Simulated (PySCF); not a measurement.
```xyz
17

C     2.3292    0.2839   -0.3392
O     1.5471   -0.7965    0.1279
C     0.2058   -0.4877    0.2768
C    -0.2505    0.5214    1.2565
C    -1.3800    1.1606    0.7869
C    -1.6894    0.6829   -0.4737
F    -2.6755    1.1368   -1.2584
C    -0.7795   -0.3807   -0.8901
C    -0.7733   -1.6071    0.0147
H     3.3408   -0.1000   -0.4519
H     1.9639    0.6483   -1.3050
H     2.3253    1.1133    0.3755
H     0.2408    0.6978    2.1934
H    -1.9353    1.9173    1.3099
H    -0.5283   -0.5164   -1.9307
H    -1.5925   -1.7534    0.7014
H    -0.3557   -2.5086   -0.4038
```

Geometry: GFN2-xTB.

Level of theory: UKS B3LYP, pcH-1 on C F H O, non-relativistic, mean-field spin-orbit, GIAO (PySCF 2.14.0, density-fitted response routines).

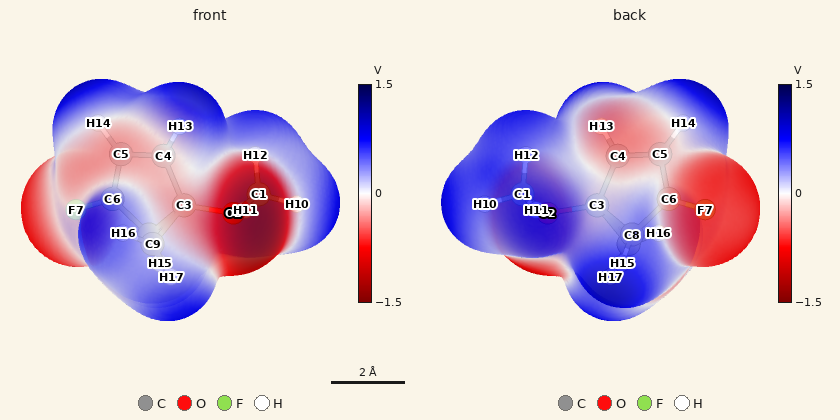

C7H8FO (doublet). The electrostatic potential painted on the density surface at 0.002 e/bohr³, seen from the front and from behind; the colour scale runs from red (negative) to blue (positive).

Question: Where is the surface potential most negative and most positive?

Answer: The most negative region (about −1.4 V) lies over O2, the most positive (about +1.0 V) over H13, H14 and H15. O2 is a likely acceptor of a hydrogen bond.

Run time: the PySCF run behind this (17 atoms in its input) took 94 s on one thread of Arm Neoverse V1, with a peak memory of 0.97 GiB. The host was shared, so the time is rough.
